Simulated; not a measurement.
**Molecular dynamics, with input and output: AuH6C16 (part 1 of 4)**

AuH6C16 (slab, 23 atoms in the cell), computed with DFT PBE, scalar-relativistic, plane waves, PAW, PAW set soft_1, spin-polarised.

The input holds or restrains some coordinates. It belongs to a series of runs on one base structure; here: dynamics from the start. Figures and captions count atoms from 1; the log counts them from 0 in places.

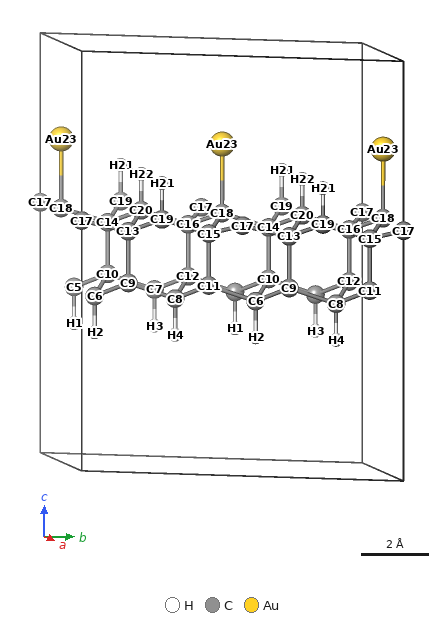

Figure 1. The input geometry (ball-and-stick view of the 1 × 2 repeat of the cell, with the vacuum cut short, seen slightly off an axis; atoms are numbered from 1 in the order of the input). An atom can appear more than once, as a periodic image.

Input file:
```yaml
accuracy: low
crystal:
  lattice:
    - [5.048742, 0.0, 0.0]
    - [2.524371, 4.372339, 0.0]
    - [0.0, 0.0, 17.776426]
  atoms:
    - { symbol: H, position: [0.1666667, 0.1666667, 0.0562543] }
    - { symbol: H, position: [0.6666667, 0.1666667, 0.0562543] }
    - { symbol: H, position: [0.1666667, 0.6666667, 0.0562543] }
    - { symbol: H, position: [0.6666667, 0.6666667, 0.0562543] }
    - { symbol: C, position: [0.1666667, 0.1666667, 0.118134] }
    - { symbol: C, position: [0.6666667, 0.1666667, 0.118134] }
    - { symbol: C, position: [0.1666667, 0.6666667, 0.118134] }
    - { symbol: C, position: [0.6666667, 0.6666667, 0.118134] }
    - { symbol: C, position: [-0.1666667, 0.3333333, 0.147121] }
    - { symbol: C, position: [0.3333333, 0.3333333, 0.147121] }
    - { symbol: C, position: [-0.1666667, 0.8333333, 0.147121] }
    - { symbol: C, position: [0.3333333, 0.8333333, 0.147121] }
    - { symbol: C, position: [-0.16655708, 0.33311884, 0.23536499] }
    - { symbol: C, position: [0.33320918, 0.33356511, 0.2352074] }
    - { symbol: C, position: [-0.16637832, 0.83381926, 0.23600202] }
    - { symbol: C, position: [0.33256725, 0.83380533, 0.23599342] }
    - { symbol: C, position: [-0.00034679, 0.00070997, 0.25610908], spin: 0.31 }
    - { symbol: C, position: [0.49935627, 0.00126981, 0.26187082] }
    - { symbol: C, position: [0.00079568, 0.49962462, 0.26247339] }
    - { symbol: C, position: [0.49957358, 0.49962444, 0.26246996] }
    - { symbol: H, position: [0.0016604, 0.49899048, 0.3247108] }
    - { symbol: H, position: [0.49929032, 0.49902083, 0.32470819] }
    - { symbol: Au, position: [0.49882882, 0.00207392, 0.37996007] }
magnetization:
  spin_polarized: true
basis:
  ecutwfc: 420.0
kpoints:
  mp_grid: { grid: [2, 2, 1] }
hamiltonian:
  xc: pbe
  pseudopotentials: { kind: paw, paw: { folder: soft_1 } }
scf:
  occupations: { method: fermi_dirac, width: 0.05 }
  lower_state_search: "off"
md:
  timestep: 0.5
  n_steps: 90
  ensemble: nvt_langevin
  temperature: 1200.0
  initial_velocities: maxwell_boltzmann
  seed: 718564
  friction: 0.01
  constraints: [{ sites: [0, 1, 2, 3, 4, 5, 6, 7, 8, 9, 10, 11] }]
```

Run on 1 thread of Arm Neoverse V1, 24 GiB of memory available, shared host.

Run as:
```bash
dft run input.yaml --threads 1 --pin off --max-ram 3072MiB --backend cpu --events-out ev --progress --plain --runs-dir out
```

Output:
```
Warning: md: disabling space-group detection — thermal motion breaks the input geometry's symmetry, so no spatial operation reduces the k-mesh or symmetrises the density; time reversal is kept, so that k and −k are solved as one point where they differ and the mesh holds both, and exact exchange and, on two spinor components, a DFT+U term hold to it where the run has them: on two components no moment then forms, and a state that bears one, which a typed moment (crystal.atoms[].spin; refused beside efield: under a hybrid functional) reaches, can lie lower, under hf by electronvolts; crystal.symmetry.detect: false (a key that needs symmetry detection or time reversal refuses this as the deck is read) with time_reversal: false beside it drops time reversal too
Engine: dft, aarch64-unknown-linux-gnu
Pseudopotentials: kind: paw
Pseudopotential: H, paw, valence charge 1, recommended cutoff 420 eV (normal), [file]
Pseudopotential: C, paw, valence charge 4, recommended cutoff 420 eV (normal), [file]
Pseudopotential: Au, paw, valence charge 19, recommended cutoff 420 eV (normal), [file]
Functional definition: PBE
  parameter kappa = 0.804
  parameter beta = 0.06672455060314922
  exchange = pbe_x(kappa = kappa, mu = beta*pi^2/3)
  correlation = pbe_c(beta = beta)
Crystal: 23 atoms, lattice volume = 392.411 Å³
Basis set: ecut = 420 eV, 7721 PW (Γ), exchange–correlation on 72×72×240 points (8 copies of the dense FFT grid, shifted against one another)
Bands: 68, of which v1, the nominal top of the filled ones, is band 45 counted from 1 (44 counted from 0)
Symmetry: 1 space group operations
k-points: 4
Non-local potential: H, projectors of the file, l = 0: 2, l = 1: 1
Non-local potential: C, projectors of the file, l = 0: 2, l = 1: 2, l = 2: 1
Non-local potential: Au, projectors of the file, l = 0: 3, l = 1: 2, l = 2: 2, l = 3: 1
PAW form: soft (Blöchl's): semilocal exchange-correlation on the pseudo side does not see the compensation charge
PAW one-centre angular grid: H, 110 points (default); XC on 64 Gauss nodes
PAW one-centre angular grid: C, 110 points (default); XC on 64 Gauss nodes
PAW one-centre angular grid: Au, 590 points (default); XC on 64 Gauss nodes
Initial density: superposition of atomic densities (neutral atoms: chi_scale 0, normalization atom)
Starting moments: Σ|m| = 0.31 μB on 1 of 23 sites
Initial wavefunctions: pseudopotential atomic-orbital guess
Functional: x = pbe(κ = 0.804, μ = 0.2195149727645171), c = pbe(β = 0.06672455060314922)
SCF iter   1: F=—  HF=-17267.521685 eV  |F-HF|=—  |Δ(HF+E_count)|=         —  Δρ=4.60e-2 (↑4.43e-2 ↓4.60e-2)  dr2=5.33e1  dr2_m=2.18e-2  M=0.093 μB ∫|m|=0.146 μB  β_m=0.30  ethr=3.10e-3  ⟨swp⟩=8.0  Hψ=2866  notcnv=0  defer=64
preconditioner: auto → LDOS  [metal: Δε(μ)=0.057 eV  Ē_g=15.559 eV  σ=0.050 eV  W_gap=0.27  n_scr=66 (ndim 8)  ℏωp=16.9 eV  f_vac=0.545  D(μ)=8.56/eV (n_scr^D=52)]
spin=Collinear: LDOS preconditioning applied to the charge; magnetization (m = ρ↑ − ρ↓) channel mixes plain (no charge-response kernel on spin).
SCF iter   2: F=—  HF=-17261.005585 eV  |F-HF|=—  |Δ(HF+E_count)|=    6.52e0  Δρ=3.21e-2 (↑3.05e-2 ↓3.21e-2)  dr2=2.85e1  dr2_m=1.19e-2  M=0.171 μB ∫|m|=0.202 μB  β_m=0.30  ethr=3.10e-3  ⟨swp⟩=3.5  Hψ=1044  notcnv=0  defer=134
SCF iter   3: F=—  HF=-17257.121584 eV  |F-HF|=—  |Δ(HF+E_count)|=    3.88e0  Δρ=1.20e-2 (↑1.20e-2 ↓1.14e-2)  dr2=4.60e0  dr2_m=5.63e-3  M=0.224 μB ∫|m|=0.239 μB  β_m=0.30  ethr=3.10e-3  ⟨swp⟩=3.0  Hψ=1024  notcnv=0  defer=152
SCF iter   4: F=—  HF=-17256.686230 eV  |F-HF|=—  |Δ(HF+E_count)|=   4.35e-1  Δρ=7.58e-3 (↑7.58e-3 ↓6.37e-3)  dr2=2.00e0  dr2_m=1.60e-2  M=0.378 μB ∫|m|=0.388 μB  β_m=1.00  ethr=3.10e-3  ⟨swp⟩=2.8  Hψ=851  notcnv=0  defer=140
SCF iter   5: F=—  HF=-17256.641443 eV  |F-HF|=—  |Δ(HF+E_count)|=   4.48e-2  Δρ=8.20e-3 (↑8.20e-3 ↓6.21e-3)  dr2=9.53e-1  dr2_m=9.55e-2  M=0.900 μB ∫|m|=0.913 μB  β_m=1.00  ethr=2.25e-3  ⟨swp⟩=1.5  Hψ=410  notcnv=0  defer=140
SCF iter   6: F=—  HF=-17256.705082 eV  |F-HF|=—  |Δ(HF+E_count)|=   6.36e-2  Δρ=4.70e-3 (↑4.70e-3 ↓2.71e-3)  dr2=2.84e-1  dr2_m=2.22e-2  M=1.000 μB ∫|m|=1.055 μB  β_m=1.00  ethr=1.07e-3  ⟨swp⟩=3.1  Hψ=709  notcnv=0  defer=140
SCF iter   7: F=—  HF=-17256.688612 eV  |F-HF|=—  |Δ(HF+E_count)|=   1.65e-2  Δρ=2.16e-3 (↑2.16e-3 ↓1.30e-3)  dr2=3.49e-2  dr2_m=2.83e-3  M=1.000 μB ∫|m|=1.083 μB  β_m=0.30  ethr=3.19e-4  ⟨swp⟩=3.8  Hψ=707  notcnv=0  defer=140
Mixer restart at iter 7: flushing history
spin-set hold released at iteration 7 (site moments contracting): the magnetisation degrees of freedom join the quasi-Newton model from the next iteration; the mixer history was flushed
SCF iter   8: F=—  HF=-17256.690239 eV  |F-HF|=—  |Δ(HF+E_count)|=   1.63e-3  Δρ=1.34e-3 (↑1.34e-3 ↓1.03e-3)  dr2=1.05e-2  dr2_m=1.40e-3  M=1.000 μB ∫|m|=1.086 μB  β_m=0.39  ethr=3.92e-5  ⟨swp⟩=5.0  Hψ=912  notcnv=0  defer=125
SCF iter   9: F=—  HF=-17256.695387 eV  |F-HF|=—  |Δ(HF+E_count)|=   5.15e-3  Δρ=7.99e-4 (↑7.99e-4 ↓5.89e-4)  dr2=6.91e-3  dr2_m=6.13e-4  M=1.000 μB ∫|m|=1.090 μB  β_m=0.43  ethr=1.18e-5  ⟨swp⟩=2.5  Hψ=747  notcnv=0  defer=125
SCF iter  10: F=—  HF=-17256.697498 eV  |F-HF|=—  |Δ(HF+E_count)|=   2.11e-3  Δρ=3.25e-4 (↑3.25e-4 ↓2.42e-4)  dr2=1.67e-3  dr2_m=1.23e-4  M=1.000 μB ∫|m|=1.093 μB  β_m=0.40  ethr=7.77e-6  ⟨swp⟩=3.1  Hψ=712  notcnv=0  defer=125
SCF iter  11: F=—  HF=-17256.697757 eV  |F-HF|=—  |Δ(HF+E_count)|=   2.59e-4  Δρ=1.19e-4 (↑1.10e-4 ↓1.19e-4)  dr2=1.09e-4  dr2_m=3.24e-5  M=1.000 μB ∫|m|=1.095 μB  β_m=0.41  ethr=1.87e-6  ⟨swp⟩=2.5  Hψ=834  notcnv=0  defer=125
SCF iter  12: F=—  HF=-17256.697817 eV  |F-HF|=—  |Δ(HF+E_count)|=   5.99e-5  Δρ=6.38e-5 (↑5.97e-5 ↓6.38e-5)  dr2=2.65e-5  dr2_m=9.86e-6  M=1.000 μB ∫|m|=1.096 μB  β_m=0.43  ethr=1.23e-7  ⟨swp⟩=2.2  Hψ=826  notcnv=0  defer=125
SCF iter  13: F=—  HF=-17256.697733 eV  |F-HF|=—  |Δ(HF+E_count)|=   8.43e-5  Δρ=3.17e-5 (↑3.01e-5 ↓3.17e-5)  dr2=2.62e-6  dr2_m=2.74e-6  M=1.000 μB ∫|m|=1.097 μB  β_m=0.48  ethr=2.98e-8  ⟨swp⟩=2.2  Hψ=762  notcnv=0  defer=125
SCF iter  14: F=—  HF=-17256.697736 eV  |F-HF|=—  |Δ(HF+E_count)|=   3.05e-6  Δρ=1.33e-5 (↑1.33e-5 ↓1.33e-5)  dr2=2.56e-7  dr2_m=5.59e-7  M=1.000 μB ∫|m|=1.098 μB  β_m=0.56  ethr=2.94e-9  ⟨swp⟩=2.5  Hψ=800  notcnv=0  defer=125
iter 15 did not close the SCF: its close was put off for a magnetic moment that had not settled (scf_convergence_deferred on its scf_iter line)
SCF iter  15: F=-17256.697737 eV  HF=-17256.697737 eV  |F-HF|=5.61e-8  |Δ(HF+E_count)|=   1.05e-6  Δρ=4.38e-6 (↑3.83e-6 ↓4.38e-6)  dr2=5.87e-8  dr2_m=5.04e-8  M=1.000 μB ∫|m|=1.098 μB  β_m=0.62  ethr=1.12e-10  ⟨swp⟩=5.0  Hψ=1870  notcnv=0
iter 16 did not close the SCF: its close was put off for a magnetic moment that had not settled (scf_convergence_deferred on its scf_iter line)
SCF iter  16: F=-17256.697737 eV  HF=-17256.697737 eV  |F-HF|=2.43e-8  |Δ(HF+E_count)|=   1.07e-7  Δρ=1.99e-6 (↑1.99e-6 ↓1.52e-6)  dr2=3.98e-8  dr2_m=6.43e-9  M=1.000 μB ∫|m|=1.098 μB  β_m=0.56  ethr=6.60e-11  ⟨swp⟩=2.0  Hψ=1675  notcnv=0
iter 17 did not close the SCF: its close was put off for a magnetic moment that had not settled (scf_convergence_deferred on its scf_iter line)
SCF iter  17: F=-17256.697737 eV  HF=-17256.697737 eV  |F-HF|=1.27e-9  |Δ(HF+E_count)|=  3.93e-10  Δρ=8.77e-7 (↑7.24e-7 ↓8.77e-7)  dr2=2.01e-9  dr2_m=1.87e-9  M=1.000 μB ∫|m|=1.098 μB  β_m=0.61  ethr=4.47e-11  ⟨swp⟩=2.0  Hψ=1606  notcnv=0
SCF iter  18: F=-17256.697737 eV  HF=-17256.697737 eV  |F-HF|=1.60e-10  |Δ(HF+E_count)|=   2.71e-9  Δρ=3.38e-7 (↑3.38e-7 ↓2.95e-7)  dr2=3.36e-10  dr2_m=2.93e-10  M=1.000 μB ∫|m|=1.098 μB  ethr=2.26e-12  ⟨swp⟩=1.0  Hψ=1319  notcnv=0
SCF 1 converged in 18 iterations: F = -17256.697737 eV  dr2 = 3.36e-10
  greatest PAW one-centre occupation: 1.000 electrons in one spin orbital (limit 2), on the Au atom at site 22 (counted from 0), in its partial waves of l = 0
md step     0: t =     0.00 fs  T =  1200.0 K  F+E_penalty+E_count = -17256.69773678 eV  E_kin = 1.706232 eV  (18 SCF iters)
Initial density: handed on by an earlier stage of this run
Starting moments: Σ|m| = 0.31 μB on 1 of 23 sites; this step starts from the density that it was given
Initial wavefunctions: those handed on with the density
iter 1 solved again at ethr=8.14e-6 eV; its pass at ethr=3.10e-3 eV (dr2=7.25e-3 eV) is discarded
[...]
preconditioner: auto → Resta (q_TF=auto, 2.131 Å⁻¹)  ε∞=2.4  [insulator: Δε(μ)=1.045 eV  Ē_g=14.106 eV  σ=0.050 eV  W_gap=1.00  n_scr=66 (ndim 8)  ℏωp=16.9 eV  f_vac=0.566  D(μ)=0.00/eV (n_scr^D=0)  ε∞_Penn≈2.4  vacuum switching on, ρ_ref=1.4e-2 e/Å³]
spin=Collinear: Resta preconditioning applied to the charge; magnetization (m = ρ↑ − ρ↓) channel mixes plain (no charge-response kernel on spin).
md step     1: t =     0.50 fs  T =  1216.5 K  F+E_penalty+E_count = -17256.67938496 eV  E_kin = 1.729704 eV  (8 SCF iters)
[... from here on the SCF iterations and repeated set-up lines of each step are left out, up to the last step ...]
md step     2: t =     1.00 fs  T =  1180.0 K  F+E_penalty+E_count = -17256.62492629 eV  E_kin = 1.677841 eV  (8 SCF iters)
md step     3: t =     1.50 fs  T =  1169.6 K  F+E_penalty+E_count = -17256.53844311 eV  E_kin = 1.662994 eV  (8 SCF iters)
md step     4: t =     2.00 fs  T =  1056.8 K  F+E_penalty+E_count = -17256.42987651 eV  E_kin = 1.502614 eV  (8 SCF iters)
md step     5: t =     2.50 fs  T =   975.6 K  F+E_penalty+E_count = -17256.30596309 eV  E_kin = 1.387099 eV  (8 SCF iters)
md step     6: t =     3.00 fs  T =   891.4 K  F+E_penalty+E_count = -17256.16955763 eV  E_kin = 1.267407 eV  (8 SCF iters)
md step     7: t =     3.50 fs  T =   808.0 K  F+E_penalty+E_count = -17256.02954671 eV  E_kin = 1.148851 eV  (8 SCF iters)
md step     8: t =     4.00 fs  T =   700.5 K  F+E_penalty+E_count = -17255.89201636 eV  E_kin = 0.995970 eV  (8 SCF iters)
md step     9: t =     4.50 fs  T =   596.6 K  F+E_penalty+E_count = -17255.76281527 eV  E_kin = 0.848254 eV  (8 SCF iters)
md step    10: t =     5.00 fs  T =   543.7 K  F+E_penalty+E_count = -17255.64304991 eV  E_kin = 0.773010 eV  (8 SCF iters)
md step    11: t =     5.50 fs  T =   471.7 K  F+E_penalty+E_count = -17255.53285890 eV  E_kin = 0.670646 eV  (8 SCF iters)
md step    12: t =     6.00 fs  T =   394.8 K  F+E_penalty+E_count = -17255.43498314 eV  E_kin = 0.561344 eV  (8 SCF iters)
md step    13: t =     6.50 fs  T =   319.8 K  F+E_penalty+E_count = -17255.35598077 eV  E_kin = 0.454760 eV  (8 SCF iters)
md step    14: t =     7.00 fs  T =   270.0 K  F+E_penalty+E_count = -17255.29914754 eV  E_kin = 0.383897 eV  (8 SCF iters)
md step    15: t =     7.50 fs  T =   252.0 K  F+E_penalty+E_count = -17255.26814590 eV  E_kin = 0.358285 eV  (7 SCF iters)
md step    16: t =     8.00 fs  T =   311.1 K  F+E_penalty+E_count = -17255.27359140 eV  E_kin = 0.442353 eV  (8 SCF iters)
md step    17: t =     8.50 fs  T =   369.2 K  F+E_penalty+E_count = -17255.32046265 eV  E_kin = 0.524940 eV  (8 SCF iters)
md step    18: t =     9.00 fs  T =   454.9 K  F+E_penalty+E_count = -17255.39835681 eV  E_kin = 0.646863 eV  (8 SCF iters)
md step    19: t =     9.50 fs  T =   486.8 K  F+E_penalty+E_count = -17255.49199315 eV  E_kin = 0.692154 eV  (8 SCF iters)
md step    20: t =    10.00 fs  T =   539.5 K  F+E_penalty+E_count = -17255.59242037 eV  E_kin = 0.767146 eV  (8 SCF iters)
md step    21: t =    10.50 fs  T =   638.6 K  F+E_penalty+E_count = -17255.69035012 eV  E_kin = 0.908025 eV  (8 SCF iters)
md step    22: t =    11.00 fs  T =   749.5 K  F+E_penalty+E_count = -17255.78191328 eV  E_kin = 1.065640 eV  (8 SCF iters)
md step    23: t =    11.50 fs  T =   914.3 K  F+E_penalty+E_count = -17255.86637156 eV  E_kin = 1.299951 eV  (8 SCF iters)
md step    24: t =    12.00 fs  T =   898.8 K  F+E_penalty+E_count = -17255.93578231 eV  E_kin = 1.278019 eV  (8 SCF iters)
md step    25: t =    12.50 fs  T =   876.0 K  F+E_penalty+E_count = -17255.98567587 eV  E_kin = 1.245614 eV  (8 SCF iters)
md step    26: t =    13.00 fs  T =   853.8 K  F+E_penalty+E_count = -17256.01665960 eV  E_kin = 1.214028 eV  (8 SCF iters)
md step    27: t =    13.50 fs  T =   909.7 K  F+E_penalty+E_count = -17256.02949812 eV  E_kin = 1.293434 eV  (8 SCF iters)
md step    28: t =    14.00 fs  T =   937.8 K  F+E_penalty+E_count = -17256.02603036 eV  E_kin = 1.333394 eV  (8 SCF iters)
md step    29: t =    14.50 fs  T =   900.3 K  F+E_penalty+E_count = -17256.00713336 eV  E_kin = 1.280072 eV  (8 SCF iters)
md step    30: t =    15.00 fs  T =   861.8 K  F+E_penalty+E_count = -17255.97343879 eV  E_kin = 1.225385 eV  (8 SCF iters)
md step    31: t =    15.50 fs  T =   807.4 K  F+E_penalty+E_count = -17255.92629607 eV  E_kin = 1.147988 eV  (8 SCF iters)
md step    32: t =    16.00 fs  T =   767.2 K  F+E_penalty+E_count = -17255.86351671 eV  E_kin = 1.090883 eV  (8 SCF iters)
```

Run time: the PBE dynamics run behind this (23 atoms in its input) took 20 min of wall time on one thread of Arm Neoverse V1. The machine was shared with other jobs. The program was a development build.
